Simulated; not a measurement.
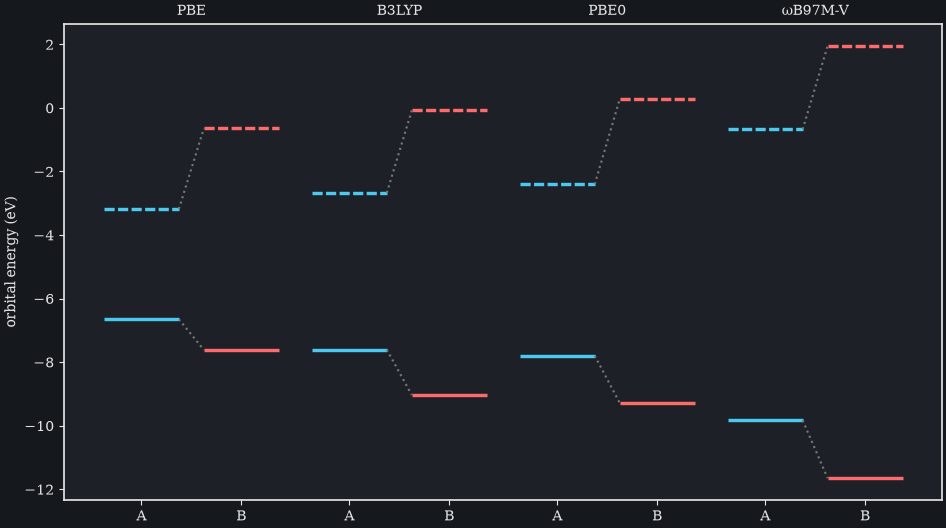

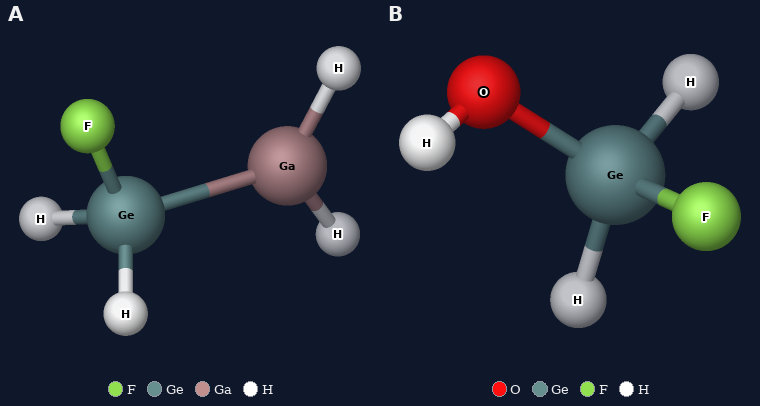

One change: A, GaGeH₄F (SMILES [F][GeH2][GaH2]), becomes B, GeH₃OF (SMILES [OH][GeH2][F]). GaH₂ on Ge is replaced by OH. HOMO (solid) and LUMO (dashed) computed in def2-TZVPP at PBE0-D4/def2-TZVP geometries, both minima by their frequencies, gas phase. Empty levels above zero depend strongly on the basis.

> What does the change do to HOMO and LUMO?

PBE: the HOMO falls by 0.96 eV, the LUMO rises by 2.54 eV, and the separation goes from 3.47 to 6.97 eV. B3LYP: the HOMO falls by 1.43 eV, the LUMO rises by 2.59 eV, and the separation goes from 4.94 to 8.96 eV. PBE0: the HOMO falls by 1.49 eV, the LUMO rises by 2.67 eV, and the separation goes from 5.40 to 9.56 eV. ωB97M-V: the HOMO falls by 1.82 eV, the LUMO rises by 2.62 eV, and the separation goes from 9.16 to 13.60 eV.

> Do the functionals agree on the effect?

They agree on the direction for both levels; the HOMO shift lies between −1.82 and −0.96 eV and the LUMO shift between 2.54 and 2.67 eV, while the separations themselves differ by up to 6.6 eV between functionals.
